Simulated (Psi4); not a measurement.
Run report: CH4FOSi, single-point calculation

The run: single-point calculation of CH4FOSi, multiplicity 2, SMILES [CH2][SiH](O)F. Method and program: SCAN/6-31G*, UKS (Psi4 1.11).

The geometry comes from this level: PBE0-D4/def2-TZVP.

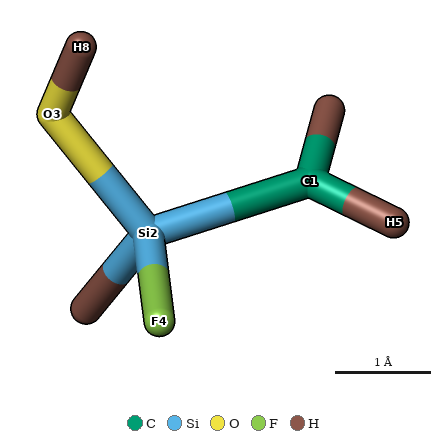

**Figure 1.** The structure (stick view, seen at a tilt; atoms are numbered from 1 in the order of the input). Bond lengths as drawn: C–H 1.09 Å, C–Si 1.83 Å, F–Si 1.60 Å, H–O 0.96 Å, H–Si 1.48 Å and O–Si 1.63 Å.

**The input (input.inp)**
```
memory 1600 MB

molecule {
  0 2
  C     -1.137900     0.500400     0.212700
  Si     0.368300    -0.275300    -0.483200
  O      1.355200    -0.875000     0.671700
  F      1.114500     0.855100    -1.332300
  H     -1.496300     1.474500    -0.105100
  H     -1.767700    -0.003400     0.939800
  H      0.102300    -1.410300    -1.389200
  H      1.553900    -0.323300     1.429800
  symmetry c1
}

set reference uks
set puream true
set scf_type pk
set dft_radial_points 250
set dft_spherical_points 1202
set maxiter 100

energy_value, wavefunction = energy('scan/6-31G*', return_wfn=True)
```

Command:
```bash
psi4 input.inp input.out -n 1
```

**The program's output**
```
Psi4 1.11 release

   => Loading Basis Set <=

    Name: 6-31G*
    Role: ORBITAL
    Keyword: BASIS

         ---------------------------------------------------------
                                   SCF
                              UKS Reference
                        1 Threads,   1525 MiB Core
         ---------------------------------------------------------

  ==> Geometry <==

    Molecular point group: c1
    Full point group: C1

    Geometry (in Angstrom), charge = 0, multiplicity = 2:

       Center              X                  Y                   Z               Mass
    ------------   -----------------  -----------------  -----------------  -----------------
         C           -1.617368469115     0.496752194019     0.524740608921    12.000000000000
         SI          -0.111168469115    -0.278947805981    -0.171159391079    27.976926534650
         O            0.875731530885    -0.878647805981     0.983740608921    15.994914619570
         F            0.635031530885     0.851452194019    -1.020259391079    18.998403162730
         H           -1.975768469115     1.470852194019     0.206940608921     1.007825032230
         H           -2.247168469115    -0.007047805981     1.251840608921     1.007825032230
         H           -0.377168469115    -1.413947805981    -1.077159391079     1.007825032230
         H            1.074431530885    -0.326947805981     1.741840608921     1.007825032230

  Running in c1 symmetry.

  Rotational constants: A =      0.22533  B =      0.21562  C =      0.12716 [cm^-1]
  Rotational constants: A =   6755.20762  B =   6464.02475  C =   3812.01881 [MHz]
  Nuclear repulsion =  173.820785967452508

  Charge       = 0
  Multiplicity = 2
  Electrons    = 41
  Nalpha       = 21
  Nbeta        = 20

  ==> Algorithm <==

  SCF Algorithm Type is PK.
  DIIS enabled.
  MOM disabled.
  Fractional occupation disabled.
  Guess Type is SAD.
  Energy threshold   = 1.00e-06
  Density threshold  = 1.00e-06
  Integral threshold = 1.00e-12

  ==> Primary Basis <==

  Basis Set: 6-31G*
    Blend: 6-31G*
    Number of shells: 34
    Number of basis functions: 68
    Number of Cartesian functions: 72
    Spherical Harmonics?: true
    Max angular momentum: 2

  ==> DFT Potential <==

   => LibXC <=

    Version 7.1.2

   => Composite Functional: SCAN <=

    Deriv               =              1
    GGA                 =           TRUE
    Meta                =           TRUE

    Exchange Hybrid     =          FALSE
    MP2 Hybrid          =          FALSE

   => Exchange Functionals <=

    1.0000   XC_MGGA_X_SCAN

   => Correlation Functionals <=

    1.0000   XC_MGGA_C_SCAN

   => LibXC Density Thresholds  <==

    XC_MGGA_C_SCAN:  1.00E-15
    XC_MGGA_X_SCAN:  1.00E-15

   => Molecular Quadrature <=

    Radial Scheme          =       TREUTLER
    Pruning Scheme         =           NONE
    Nuclear Scheme         =       TREUTLER

    Blocking Scheme        =         OCTREE
    BS radius alpha        =              1
    Pruning alpha          =              1
    Radial Points          =            250
    Spherical Points       =           1202
    Total Points           =        2269480
    Total Blocks           =          14524
    Max Points             =            256
    Max Functions          =             67
    Weights Tolerance      =       1.00E-15

  ==> Integral Setup <==

  Using in-core PK algorithm.
   Calculation information:
      Number of atoms:                   8
      Number of AO shells:              34
      Number of primitives:             88
      Number of atomic orbitals:        72
      Number of basis functions:        68

      Integral cutoff                 1.00e-12
      Number of threads:                 1

  Performing in-core PK
  Using 5506062 doubles for integral storage.
  We computed 167147 shell quartets total.
  Whereas there are 177310 unique shell quartets.

  ==> DiskJK: Disk-Based J/K Matrices <==

    J tasked:                  Yes
    K tasked:                   No
    wK tasked:                  No
    Memory [MiB]:              163
    Schwarz Cutoff:          1E-12

  Cached 10.0% of DFT collocation blocks in 0.890 [GiB].

  Minimum eigenvalue in the overlap matrix is 2.3413449479E-02.
  Reciprocal condition number of the overlap matrix is 5.5611754328E-03.
    Using symmetric orthogonalization.

  ==> Pre-Iterations <==

  SCF Guess: Superposition of Atomic Densities via on-the-fly atomic UHF (no occupation information).

   -------------------------
    Irrep   Nso     Nmo
   -------------------------
     A         68      68
   -------------------------
    Total      68      68
   -------------------------

  ==> Iterations <==

                        Total Energy        Delta E     RMS |[F,P]|

   @UKS iter SAD:  -504.41124980694389   -5.04411e+02   0.00000e+00
   @UKS iter   1:  -504.75964299779366   -3.48393e-01   1.20038e-02 DIIS/ADIIS
   @UKS iter   2:  -504.41724908922595    3.42394e-01   1.79323e-02 DIIS/ADIIS
   @UKS iter   3:  -505.01990589422786   -6.02657e-01   2.82244e-03 DIIS/ADIIS
   @UKS iter   4:  -505.03685229081896   -1.69464e-02   7.76002e-04 DIIS/ADIIS
   @UKS iter   5:  -505.03800330804484   -1.15102e-03   2.72647e-04 DIIS/ADIIS
   @UKS iter   6:  -505.03812866499982   -1.25357e-04   9.10136e-05 DIIS
   @UKS iter   7:  -505.03814442941098   -1.57644e-05   1.93021e-05 DIIS
   @UKS iter   8:  -505.03814557022952   -1.14082e-06   4.90996e-06 DIIS
   @UKS iter   9:  -505.03814568559477   -1.15365e-07   1.70183e-06 DIIS
   @UKS iter  10:  -505.03814569923946   -1.36447e-08   4.96669e-07 DIIS
  Energy and wave function converged.

  ==> Post-Iterations <==

   Electrons on quadrature grid:
      Nalpha   =   21.0000000001 ; deviation = 1.201e-10
      Nbeta    =   19.9999999984 ; deviation = -1.595e-09
      Ntotal   =   40.9999999985 ; deviation = -1.475e-09

   @Spin Contamination Metric:   4.867368374E-03
   @S^2 Expected:                7.500000000E-01
   @S^2 Observed:                7.548673684E-01
   @S   Expected:                5.000000000E-01
   @S   Observed:                5.000000000E-01

    Orbital Energies [Eh]
    ---------------------

    Alpha Occupied:

       1A    -65.872843     2A    -24.474039     3A    -18.973328
       4A    -10.058621     5A     -5.248177     6A     -3.591347
       7A     -3.589068     8A     -3.587057     9A     -1.132219
      10A     -0.979435    11A     -0.666955    12A     -0.532210
      13A     -0.457299    14A     -0.406041    15A     -0.397301
      16A     -0.394511    17A     -0.361597    18A     -0.333446
      19A     -0.305014    20A     -0.293946    21A     -0.234730

    Alpha Virtual:

      22A      0.046351    23A      0.059210    24A      0.085282
      25A      0.143299    26A      0.149491    27A      0.167904
      28A      0.186000    29A      0.213758    30A      0.293575
      31A      0.330340    32A      0.365445    33A      0.496967
      34A      0.535391    35A      0.555025    36A      0.619376
      37A      0.700651    38A      0.782483    39A      0.864039
      40A      0.878707    41A      0.912798    42A      0.937344
      43A      0.955516    44A      0.980193    45A      1.004092
      46A      1.040640    47A      1.122392    48A      1.207208
      49A      1.321817    50A      1.350367    51A      1.359073
      52A      1.486548    53A      1.621196    54A      1.711307
      55A      1.740752    56A      1.808687    57A      1.823527
      58A      1.847071    59A      1.870388    60A      1.930724
      61A      2.024682    62A      2.039338    63A      2.171930
      64A      2.198105    65A      2.300683    66A      2.455686
      67A      2.655822    68A      2.933963

    Beta Occupied:

       1A    -65.872998     2A    -24.473962     3A    -18.972744
       4A    -10.043073     5A     -5.248297     6A     -3.591482
       7A     -3.589228     8A     -3.587343     9A     -1.132071
      10A     -0.978262    11A     -0.622754    12A     -0.529656
      13A     -0.455975    14A     -0.400099    15A     -0.393971
      16A     -0.390617    17A     -0.359244    18A     -0.329949
      19A     -0.302428    20A     -0.287233

    Beta Virtual:

      21A     -0.109972    22A      0.049075    23A      0.065482
      24A      0.100450    25A      0.147622    26A      0.156816
      27A      0.179240    28A      0.188801    29A      0.219998
      30A      0.303452    31A      0.334174    32A      0.366664
      33A      0.499395    34A      0.546775    35A      0.593763
      36A      0.658316    37A      0.716041    38A      0.787524
      39A      0.877084    40A      0.888179    41A      0.907927
      42A      0.937731    43A      0.967059    44A      0.982543
      45A      1.020505    46A      1.046620    47A      1.127155
      48A      1.209142    49A      1.323093    50A      1.351380
      51A      1.360358    52A      1.488735    53A      1.687737
      54A      1.738560    55A      1.753571    56A      1.811116
      57A      1.828208    58A      1.847939    59A      1.872564
      60A      1.942004    61A      2.028882    62A      2.080104
      63A      2.189802    64A      2.205403    65A      2.298825
      66A      2.456260    67A      2.657529    68A      2.934596

    Final Occupation by Irrep:
              A
    DOCC [    20 ]
    SOCC [     1 ]
    NA   [    21 ]
    NB   [    20 ]

  @UKS Final Energy:  -505.03814569923946

   => Energetics <=

    Nuclear Repulsion Energy =            173.8207859674525082
    One-Electron Energy =               -1044.0784303518125853
    Two-Electron Energy =                 412.2027269718173557
    DFT Exchange-Correlation Energy =     -46.9832282866967361
    Empirical Dispersion Energy =           0.0000000000000000
    VV10 Nonlocal Energy =                  0.0000000000000000
    Total Energy =                       -505.0381456992394646

  UHF NO Occupations:
  HONO-2 :   19  A 1.9998176
  HONO-1 :   20  A 1.9979670
  HONO-0 :   21  A 1.0000000
  LUNO+0 :   22  A 0.0020330
  LUNO+1 :   23  A 0.0001824
  LUNO+2 :   24  A 0.0001405
  LUNO+3 :   25  A 0.0000693

Computation Completed

Properties will be evaluated at   0.000000,   0.000000,   0.000000 [a0]

Properties computed using the SCF density matrix

 Multipole Moments:

 ------------------------------------------------------------------------------------
     Multipole            Electronic (a.u.)      Nuclear  (a.u.)        Total (a.u.)
 ------------------------------------------------------------------------------------

 L = 1.  Multiply by 2.5417464519 to convert [e a0] to [Debye]
 Dipole X            :          3.4205025           -3.9024871           -0.4819846
 Dipole Y            :          1.3585560           -1.0732889            0.2852671
 Dipole Z            :         -2.2347980            2.9541426            0.7193447
 Magnitude           :                                                    0.9116705

 ------------------------------------------------------------------------------------

	total time  =        233 seconds =       3.88 minutes

    Psi4 run time: 0:03:53.18
```

**Summary**

```tsv
quantity	value
outcome	converged
total energy	−505.038146 hartree
basis functions	68
⟨S²⟩	0.755
dipole moment	2.32 D
hardware	1 thread of Intel Xeon @ 2.50GHz (Skylake/Cascade Lake), 16 GiB of memory available, shared host
wall time	3.9 min
peak memory	1.4 GiB
```
